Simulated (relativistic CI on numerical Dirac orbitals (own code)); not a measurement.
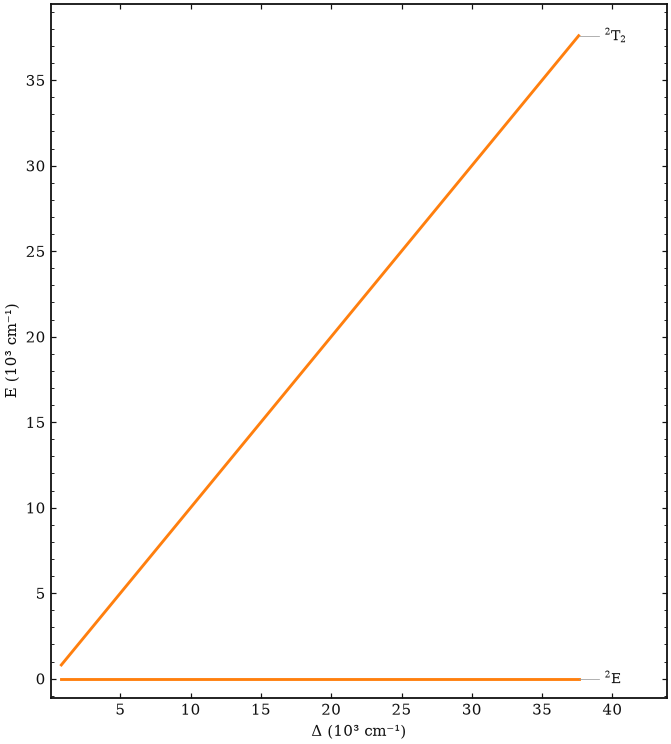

Energies of the terms of d⁹ in an octahedral field as Δ is swept, with B = 800 cm⁻¹, C = 2,880 cm⁻¹. Parametric ligand-field model of a d shell (Racah B and C, crystal field, no spin-orbit coupling), computed by exact diagonalisation. Parity subscripts are left off.

Describe the ground state along the sweep.

Answer. The ground term is ²E over the whole range. At Δ = 28,000 cm⁻¹ the lowest spin-allowed transitions from ²E go to ²T₂ at 28,000 cm⁻¹ (357 nm).
